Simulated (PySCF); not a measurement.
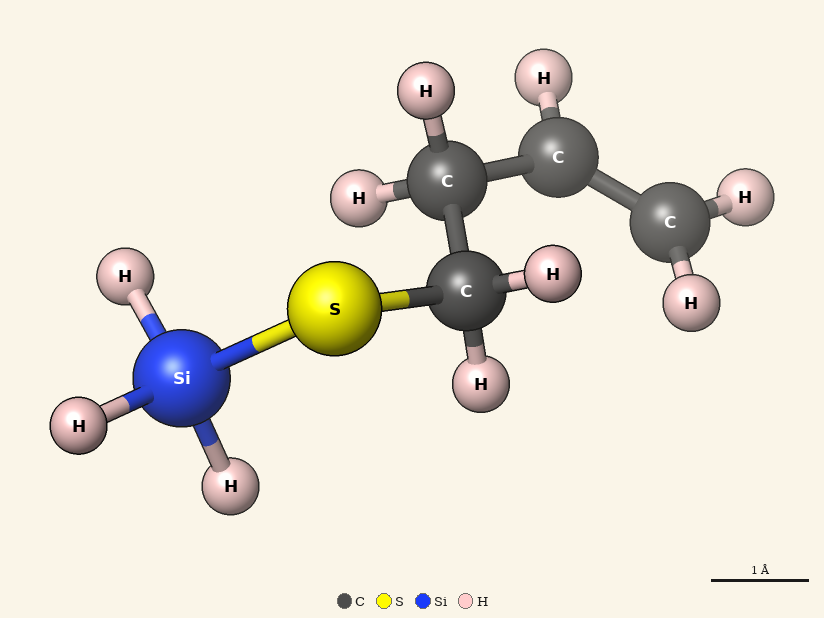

Atoms fade into the background with distance from the viewer. The computed structure is the end point of a PBE0-D3(BJ)/def2-SVP optimisation. No frequency run is at hand to confirm it as a minimum. Masses are those of the most abundant isotopes; constants are for the rigid equilibrium geometry.

Classify the rotor and give the rotational constants (MHz).

Answer. An asymmetric top (C1): A = 4924, B = 990, C = 903 MHz. Ray's parameter κ is −0.96, close to the prolate limit.

Cost: the PBE0-D3(BJ)/def2-SVP geometry optimisation behind this (16 atoms in its input) took 33 s on one thread (processor not recorded).
